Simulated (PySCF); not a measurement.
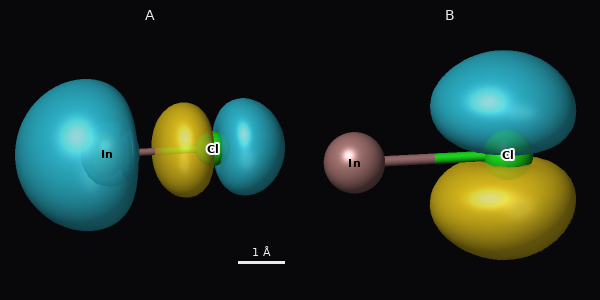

*InCl. Two frontier orbitals, each drawn at the value that holds 80 % of its norm (yellow and cyan are the two phases), in no order; of a degenerate pair one member is drawn.*

Core potentials replace the inner electrons of In.

Computed with PBE0/cc-pVTZ(-PP), non-relativistic Hamiltonian with scalar-relativistic core potentials where named, at a bond length of 2.427 Å in PySCF 2.14.0.

Label each orbital by symmetry, say whether it is occupied, and order them by energy.

Orbital B: π, occupied, −8.24 eV; mainly on Cl (95 %).
Orbital A: σ, occupied, −7.27 eV; shared between the atoms (In 60 %, Cl 40 %).
